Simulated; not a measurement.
# Simulated STM of Rh(110)-(2x1)-Te, shortbridge site, part 2 of 3

Aim: Tersoff-Hamann images and vacuum spectra of Rh(110)-(2x1)-Te, shortbridge site.

Plane-wave DFT, PBEsol, built-in PAW (the session's first sound run).

So far, work function, upper face (eV): step 2 (relaxing the slab) 4.67.

### 3. Images and spectra

This step: plane-wave DFT, PBEsol, built-in PAW; Tersoff-Hamann images.

In the Tersoff-Hamann model the current follows the density of the states between the Fermi level and the bias, at the tip's place. That density is a faint tail, so the mesh is dense, empty bands are added and converged tightly, and narrow windows give the spectrum.

File input.yaml:

```yaml
crystal:
  lattice:
    - [3.8, 0.0, 0.0]
    - [0.0, 5.374011537, 0.0]
    - [0.0, 0.0, 24.8936543688]
  atoms:
    - { symbol: Rh, position: [0.0, 0.0, 0.3414524792] }
    - { symbol: Rh, position: [0.0, 0.5, 0.3414524792] }
    - { symbol: Rh, position: [0.5, 0.25, 0.3954221722] }
    - { symbol: Rh, position: [0.5, 0.75, 0.3954221722] }
    - { symbol: Rh, position: [0.0, 0.0011617808, 0.4469916779] }
    - { symbol: Rh, position: [0.0, 0.4988382192, 0.4469916779] }
    - { symbol: Rh, position: [0.5, 0.25, 0.5024130766] }
    - { symbol: Rh, position: [0.5, 0.75, 0.5037974931] }
    - { symbol: Rh, position: [0.0, -0.0083952157, 0.5524673251] }
    - { symbol: Rh, position: [0.0, 0.5083952157, 0.5524673251] }
    - { symbol: Te, position: [0.0, 0.25, 0.6358844003] }
kpoints:
  mp_grid: { grid: [16, 12, 1] }
hamiltonian:
  xc: pbesol
scf:
  occupations: { method: fermi_dirac, width: 0.05 }
  convergence: { dr2_threshold: 1.0e-09 }
  n_extra_bands: 23
efield:
  axis: 3
  dipole_correction: true
  ramp_position: 0.97
  ramp_width: 0.06
output:
  band_densities:
    - { e_range: [-0.1, 0] }
    - { e_range: [-0.5, 0] }
    - { e_range: [-1.0, 0] }
    - { e_range: [0, 0.1] }
    - { e_range: [0, 0.5] }
    - { e_range: [0, 1.0] }
    - { e_range: [-2.0, -1.8] }
    - { e_range: [-1.8, -1.6] }
    - { e_range: [-1.6, -1.4] }
    - { e_range: [-1.4, -1.2] }
    - { e_range: [-1.2, -1.0] }
    - { e_range: [-1.0, -0.8] }
    - { e_range: [-0.8, -0.6] }
    - { e_range: [-0.6, -0.4] }
    - { e_range: [-0.4, -0.2] }
    - { e_range: [-0.2, 0.0] }
    - { e_range: [0.0, 0.2] }
    - { e_range: [0.2, 0.4] }
    - { e_range: [0.4, 0.6] }
    - { e_range: [0.6, 0.8] }
    - { e_range: [0.8, 1.0] }
    - { e_range: [1.0, 1.2] }
    - { e_range: [1.2, 1.4] }
    - { e_range: [1.4, 1.6] }
    - { e_range: [1.6, 1.8] }
    - { e_range: [1.8, 2.0] }
  band_residual_tolerance: 0.0001
  dos: { projected: true, e_range: [-5, 4] }
  write_potential: true
  write_density: true
  volumetric_format: npy
```

On the command line:

```console
$ dft run input.yaml --threads 4 --pin off --max-ram 6144MiB --backend cpu --events-out ev --progress --plain --runs-dir out
```

Numbers of over 12 decimals in the logs are rounded to 6 here.

Log:

```text
[...]
Crystal: 11 atoms, lattice volume = 508.359 Å³
Basis set: ecut = 420 eV, 9859 PW (Γ)
Bands: 116, of which v1, the nominal top of the filled ones, is band 93 counted from 1 (92 counted from 0)
Symmetry: 4 space group operations
[...]
k-points: 63 of 192
[...]
SCF iter   1: F=—  HF=-70283.369459 eV  |F-HF|=—  |Δ(HF+E_count)|=         —  Δρ=1.28e-2  dr2=7.09e0  ethr=1.77e-3  p=0.044 e·Å  D=1.57e-2 V/Å  ΔV_dip=-0.39 eV  dr2_dipole=2.52e0  V_vac-E_F(+/−)=4.16/4.55 eV  ⟨swp⟩=8.3  Hψ=33174  notcnv=0  defer=239
[...]
SCF iter  12: F=-70283.204592 eV  HF=-70283.204592 eV  |F-HF|=1.28e-9  |Δ(HF+E_count)|=   1.31e-8  Δρ=1.70e-7  dr2=2.84e-10  ethr=1.00e-12  p=0.009 e·Å  D=3.21e-3 V/Å  ΔV_dip=-0.08 eV  dr2_dipole=9.36e-12  V_vac-E_F(+/−)=4.66/4.74 eV  ⟨swp⟩=19.6  Hψ=27779  notcnv=0
SCF 1 converged in 12 iterations: F = -70283.204592 eV  dr2 = 2.84e-10
[...]
SCF converged after 12 iterations
Free energy (F): -70283.204592 eV
[...]
Internal energy: -70283.070013 eV  (E = F + TS)
E sigma→0 (E₀):  -70283.137302 eV
Entropy (-TS):   -0.134579 eV (-12.234 meV/atom)
Fermi energy:    3.403407 eV
Dipole field:    D = 0.003202 V/Å  (p = 0.008997 e·Å, saw-weighted, corrected)
Work function:   Φ+ = 4.6604 eV   Φ− = 4.7401 eV
[...]
--- Band table (eV; the first three rows and the last of 63) ---
  k-point 0: bands = [... 89 lower, 3.2103, 3.3576, 3.4133, 3.5688, 3.7453, 3.7973, 3.9999, 4.0306, ... 19 higher]
  k-point 1: bands = [... 89 lower, 3.1943, 3.3749, 3.4140, 3.5798, 3.7108, 3.8782, 3.9655, 4.0116, ... 19 higher]
  k-point 2: bands = [... 89 lower, 3.1578, 3.3969, 3.4314, 3.5643, 3.6538, 3.8208, 3.8581, 4.0427, ... 19 higher]
  k-point 62: bands = [... 89 lower, 2.4854, 2.6665, 2.7088, 2.9817, 3.0695, 3.2117, 3.2634, 3.4967, ... 19 higher]
--- Band densities, each state counted as filled ---
  window                                       electrons  max residual (eV)  cut levels
  e_range: [-0.1, 0]                            1.447917             3.7e-6           0
  e_range: [-0.5, 0]                            9.447917             3.7e-6           0
  e_range: [-1, 0]                             17.385417             3.7e-6           0
  e_range: [0, 0.1]                             1.593750             1.3e-5           0
  e_range: [0, 0.5]                             8.697917             3.6e-5           0
  e_range: [0, 1]                              15.614583             4.5e-5           0
  e_range: [-2, -1.8]                           2.656250             2.3e-6           0
  e_range: [-1.8, -1.6]                         2.614583             2.4e-6           0
  e_range: [-1.6, -1.4]                         3.000000             2.6e-6           0
  e_range: [-1.4, -1.2]                         3.177083             2.7e-6           0
  e_range: [-1.2, -1]                           3.125000             2.3e-6           0
  e_range: [-1, -0.8]                           3.302083             2.4e-6           0
  e_range: [-0.8, -0.6]                         3.177083             2.7e-6           0
  e_range: [-0.6, -0.4]                         3.416667             2.4e-6           0
  e_range: [-0.4, -0.2]                         4.270833             2.7e-6           0
  e_range: [-0.2, 0]                            3.218750             3.7e-6           0
  e_range: [0, 0.2]                             3.687500             2.7e-5           0
  e_range: [0.2, 0.4]                           3.614583             2.6e-5           0
  e_range: [0.4, 0.6]                           3.125000             4.5e-5           0
  e_range: [0.6, 0.8]                           3.625000             4.4e-5           0
  e_range: [0.8, 1]                             1.562500             3.0e-5           0
  e_range: [1, 1.2]                             0.927083             4.1e-5           0
  e_range: [1.2, 1.4]                           1.010417             2.7e-5           0
  e_range: [1.4, 1.6]                           0.614583             3.8e-5           0
  e_range: [1.6, 1.8]                           0.864583             3.4e-5           0
  e_range: [1.8, 2]                             0.385417             3.4e-5           0
```

Elapsed: 3.2 min, on 4 threads of Arm Neoverse V1, shared host; peak memory 3.9 GiB; 13 min of CPU time.

This step gave:

| Property | Result |
| --- | --- |
| energy at zero smearing | -70283.1373 eV |
| work function, upper face | 4.660 eV |
| work function, lower face | 4.740 eV |
| dipole along the normal | 0.008997 e·Å |
| decay constant at -0.1 V | 1.222 Å⁻¹ |
| decay constant at -0.5 V | 1.274 Å⁻¹ |
| decay constant at -1 V | 1.292 Å⁻¹ |
| decay constant at +0.1 V | 1.163 Å⁻¹ |
| decay constant at +0.5 V | 1.164 Å⁻¹ |
| decay constant at +1 V | 1.150 Å⁻¹ |
| step between the vacuum levels | -0.07972 eV |

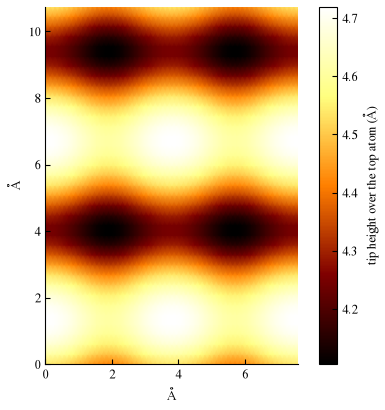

Tip height over the top atom over a1 and a2. Constant current at the density 5.351e-07 e/Å^3, sample bias +0.1 V. The cell is repeated, with its origin at the lower left corner.

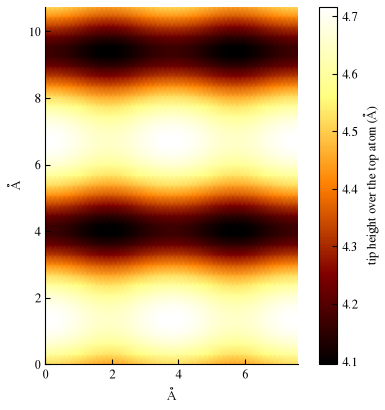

Tip height over the top atom over a1 and a2. Constant current at the density 2.660e-06 e/Å^3, sample bias +0.5 V. The cell is repeated, with its origin at the lower left corner.

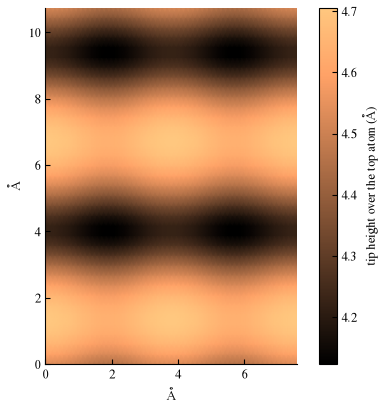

Tip height over the top atom over a1 and a2. Constant current at the density 5.364e-06 e/Å^3, sample bias +1 V. The cell is repeated, with its origin at the lower left corner.

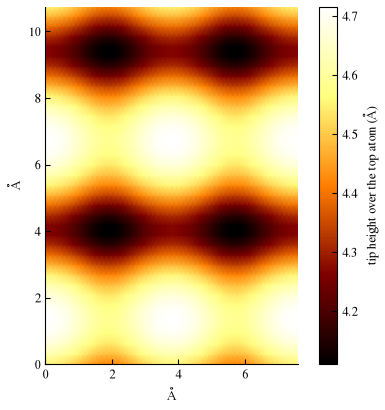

Tip height over the top atom over a1 and a2. Constant current at the density 9.752e-07 e/Å^3, sample bias -0.5 V. The cell is repeated, with its origin at the lower left corner.

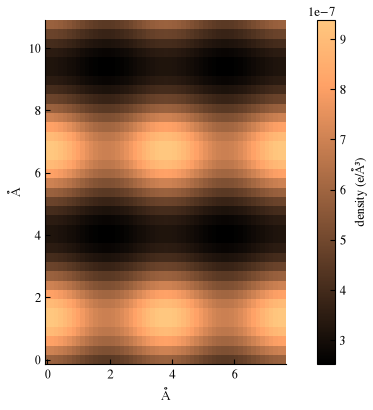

Density over a1 and a2. Constant height 4.5 Å over the top atom, sample bias +0.1 V. The cell is repeated, with its origin at the lower left corner.

Table of local density of states 4 A over the top atom by energy, zero at the Fermi level; values in e/(Å³ eV):

```csv
energy (eV),mean over the cell,over Te (atom 11)
-1.90,3.5e-6,7.8e-6
-1.70,4.0e-6,9.9e-6
-1.50,2.1e-6,5.3e-6
-1.30,1.7e-6,4.1e-6
-1.10,1.6e-6,3.8e-6
-0.90,3.3e-6,6.5e-6
-0.70,7.7e-6,1.5e-5
-0.50,5.5e-6,1.0e-5
-0.30,7.6e-6,1.6e-5
-0.10,6.5e-6,1.3e-5
-0.05,7.0e-6,1.3e-5
0.05,1.7e-5,3.5e-5
0.10,1.9e-5,3.6e-5
0.30,1.6e-5,3.2e-5
0.50,1.9e-5,3.8e-5
0.70,1.3e-5,2.3e-5
0.90,1.7e-5,2.5e-5
1.10,1.4e-5,2.4e-5
1.30,1.3e-5,2.9e-5
1.50,8.3e-6,1.9e-5
1.70,6.3e-5,1.0e-4
1.90,1.3e-5,2.7e-5
```

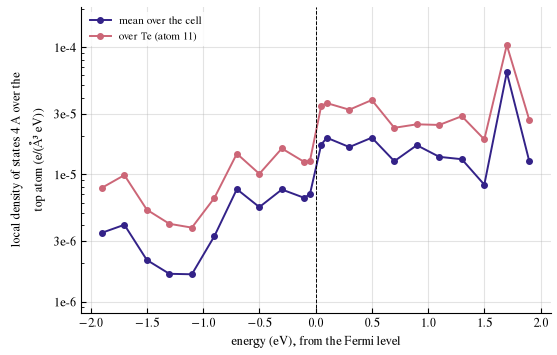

Local density of states 4 A over the top atom against energy.

States from -0.5 to 0 eV. Table of planar mean of the window's density by height over the top atom:

```csv
height over the top atom (Å),planar mean of the window's density (e/Å³)
1.50,0.00189
1.75,0.00105
2.00,5.6e-4
2.25,3.0e-4
2.50,1.6e-4
2.75,8.4e-5
3.00,4.5e-5
3.25,2.4e-5
3.50,1.2e-5
3.75,6.6e-6
4.00,3.5e-6
4.25,1.8e-6
4.50,9.8e-7
4.75,5.2e-7
5.00,2.7e-7
5.25,1.5e-7
5.50,7.8e-8
5.75,4.2e-8
6.00,2.2e-8
6.25,1.2e-8
6.50,6.5e-9
6.75,3.5e-9
7.00,1.9e-9
7.25,1.0e-9
```

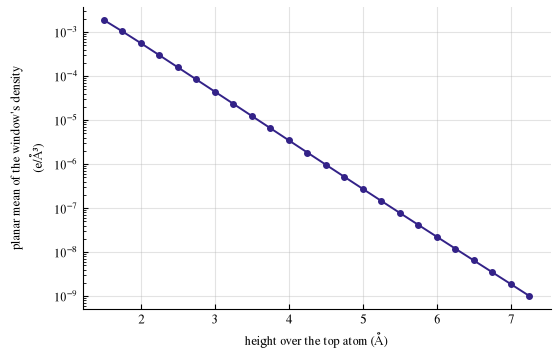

Planar mean of the window's density, plotted against height over the top atom.

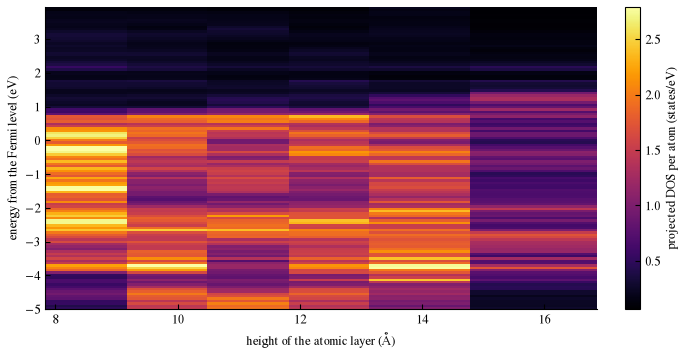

Projected DOS per atom over height of the atomic layer and energy from the Fermi level. Layers: Rh2 Rh2 Rh2 Rh2 Rh2 Te from below.

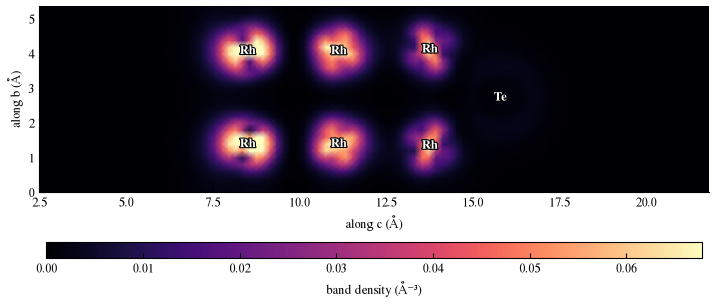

Band density in the cb plane at fractional x = 0.000, with atoms of Rh and Te within 0.2 Å of it. The map starts off the cell's origin, so that atoms lie inside it. The far vacuum is left out of the map.

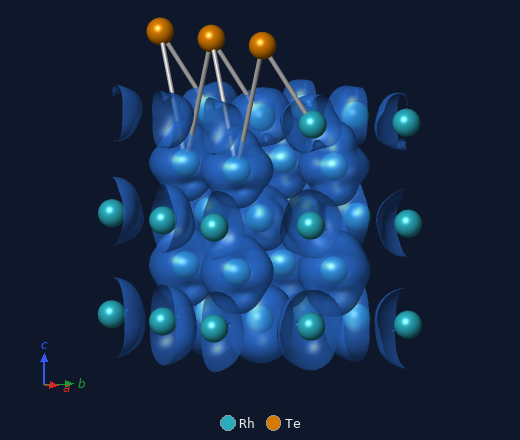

Surface of band density = 0.012 Å⁻³, which holds about 70 % of the integral of its size. 2×1×1 cells are drawn. Bonds to atoms that aren't drawn are left out.

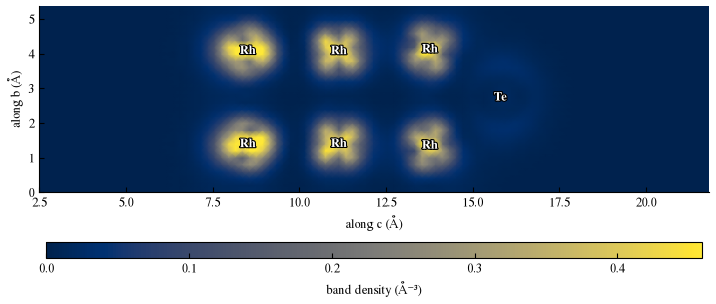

Band density in the cb plane at fractional x = 0.000, with atoms of Rh and Te within 0.2 Å of it. The map starts off the cell's origin, so that atoms lie inside it. The far vacuum is left out of the map.

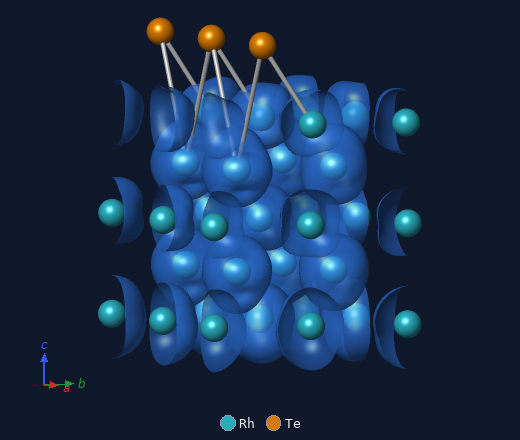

Surface of band density = 0.068 Å⁻³, which holds about 70 % of the integral of its size. 2×1×1 cells are drawn. Bonds to atoms that aren't drawn are left out.

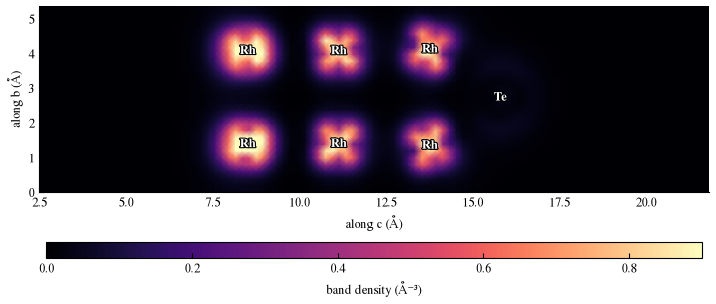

Band density in the cb plane at fractional x = 0.000, with atoms of Rh and Te within 0.2 Å of it. The map starts off the cell's origin, so that atoms lie inside it. The far vacuum is left out of the map.

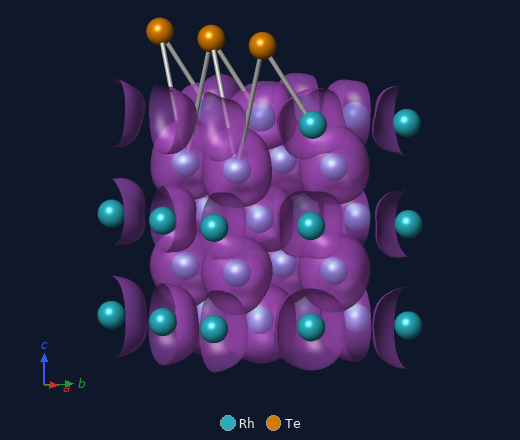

Surface of band density = 0.11 Å⁻³, which holds about 70 % of the integral of its size. 2×1×1 cells are drawn. Bonds to atoms that aren't drawn are left out.

By hand: a state at energy E under a flat barrier decays with κ = 0.512 √(barrier in eV) Å⁻¹. For the window at +0.1 V the mean barrier is 4.66 − (+0.05) = 4.61 eV, so κ = 1.10 Å⁻¹ for states at the zone centre; the fit gives 1.16 Å⁻¹. It is larger, as for states with momentum along the surface, which decay faster.

Over the biases and setpoints the corrugation runs from 0.51 to 1.5 Å.

### 4. Another functional: hamiltonian.xc = "r2scan"

This step: plane-wave DFT, r2SCAN, built-in PAW; Tersoff-Hamann images, but for the change named below.

The geometry is kept and the functional is r2SCAN; other changes against the main runs: but for the change named below files and cutoff 420 → 500.

input.yaml, the sections that differ from step 3:

```yaml
hamiltonian:
  xc: r2scan
output:
  band_densities: [{ e_range: [-0.5, 0] }, { e_range: [0, 0.5] }]
  write_potential: true
  write_density: true
  volumetric_format: npy
# crystal, kpoints, scf, efield: as in step 3
```

Log:

```text
[...]
Crystal: 11 atoms, lattice volume = 508.359 Å³
Basis set: ecut = 500 eV, 12801 PW (Γ), exchange–correlation on 120×160×768 points (64 copies of the dense FFT grid, shifted against one another)
Bands: 116, of which v1, the nominal top of the filled ones, is band 93 counted from 1 (92 counted from 0)
Symmetry: 4 space group operations
[...]
k-points: 63 of 192
[...]
SCF iter   1: F=—  HF=-71142.385798 eV  |F-HF|=—  |Δ(HF+E_count)|=         —  Δρ=1.08e-2  dr2=4.71e0  dr2_τ=1.14e-1  ethr=1.77e-3  p=0.044 e·Å  D=1.57e-2 V/Å  ΔV_dip=-0.39 eV  dr2_dipole=1.80e0  V_vac-E_F(+/−)=4.32/4.71 eV  ⟨swp⟩=8.1  Hψ=31265  notcnv=0  defer=214
[...]
SCF iter  16: F=-71142.437225 eV  HF=-71142.437225 eV  |F-HF|=4.95e-10  |Δ(HF+E_count)|=  5.97e-10  Δρ=8.38e-8  dr2=6.66e-11  dr2_τ=2.84e-12  ethr=1.00e-12  p=-0.018 e·Å  D=-6.49e-3 V/Å  ΔV_dip=0.16 eV  dr2_dipole=5.75e-13  V_vac-E_F(+/−)=4.75/4.59 eV  ⟨swp⟩=4.7  Hψ=17597  notcnv=0
SCF 1 converged in 16 iterations: F = -71142.437225 eV  dr2 = 6.66e-11
[...]
SCF converged after 16 iterations
an eigenvalue changed by more than its tolerance at an iteration that met the thresholds in force, so the SCF went on 2 times, its first undamped step at iteration 13: the last check found none over its tolerance
Free energy (F): -71142.437225 eV
[...]
Internal energy: -71142.310784 eV  (E = F + TS)
E sigma→0 (E₀):  -71142.374005 eV
Entropy (-TS):   -0.126441 eV (-11.495 meV/atom)
Fermi energy:    3.408806 eV
Dipole field:    D = -0.006487 V/Å  (p = -0.018225 e·Å, saw-weighted, corrected)
Work function:   Φ+ = 4.7509 eV   Φ− = 4.5894 eV
[...]
--- Band table (eV; the first three rows and the last of 63) ---
  k-point 0: bands = [... 89 lower, 3.1919, 3.3385, 3.4598, 3.5845, 3.7211, 3.8293, 3.9978, 4.0641, ... 19 higher]
  k-point 1: bands = [... 89 lower, 3.1800, 3.3485, 3.4545, 3.6041, 3.6888, 3.9143, 3.9625, 4.0453, ... 19 higher]
  k-point 2: bands = [... 89 lower, 3.1693, 3.3624, 3.4612, 3.5729, 3.6705, 3.8170, 3.8936, 4.0870, ... 19 higher]
  k-point 62: bands = [... 89 lower, 2.4487, 2.6417, 2.7033, 2.9751, 3.0758, 3.1873, 3.2392, 3.5269, ... 19 higher]
--- Band densities, each state counted as filled ---
  window                                       electrons  max residual (eV)  cut levels
  e_range: [-0.5, 0]                            8.989583             2.9e-6           0
  e_range: [0, 0.5]                             8.447917             4.8e-5           0
```

Run time: 7.3 min. Hardware: 4 threads; peak memory 5.6 GiB; 29 min of CPU time.

Numbers from this step:

```yaml
energy_at_zero_smearing: -71142.3740 eV
work_function_upper_face: 4.751 eV
work_function_lower_face: 4.589 eV
dipole_along_the_normal: -0.01822 e·Å
decay_constant_at_minus_0p5_v: 1.316 Å⁻¹
decay_constant_at_plus_0p5_v: 1.196 Å⁻¹
step_between_the_vacuum_levels: 0.1615 eV
```

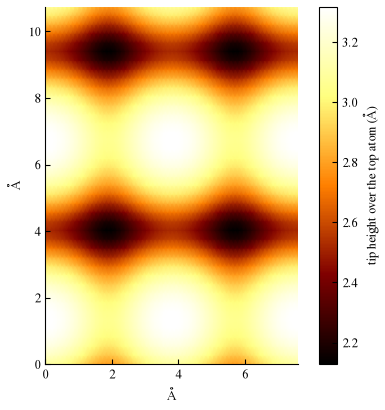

Tip height over the top atom over a1 and a2. Constant current at the density 3.603e-05 e/Å^3, sample bias -0.5 V. The cell is repeated, with its origin at the lower left corner.

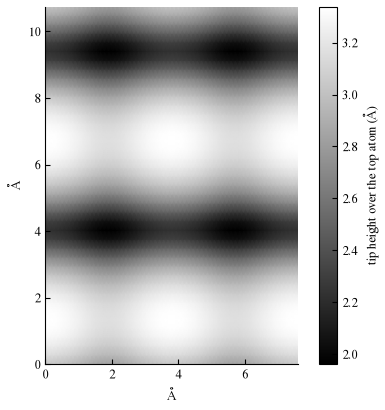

Tip height over the top atom over a1 and a2. Constant current at the density 7.519e-05 e/Å^3, sample bias +0.5 V. The cell is repeated, with its origin at the lower left corner.

The work function comes to 4.75 eV, +0.09 eV from the first level.

(Continued in part 3 of 3.)

[Logs are printed without paths, hosts, clocks, repeated set-up lines and the standing remarks that a program may print on its own settings, such as how far it seeks lower states.]

[Hosts, paths, dates, database ids (printed as entryN), source tags and the programs' standing remarks are cut or masked in the printed files.]
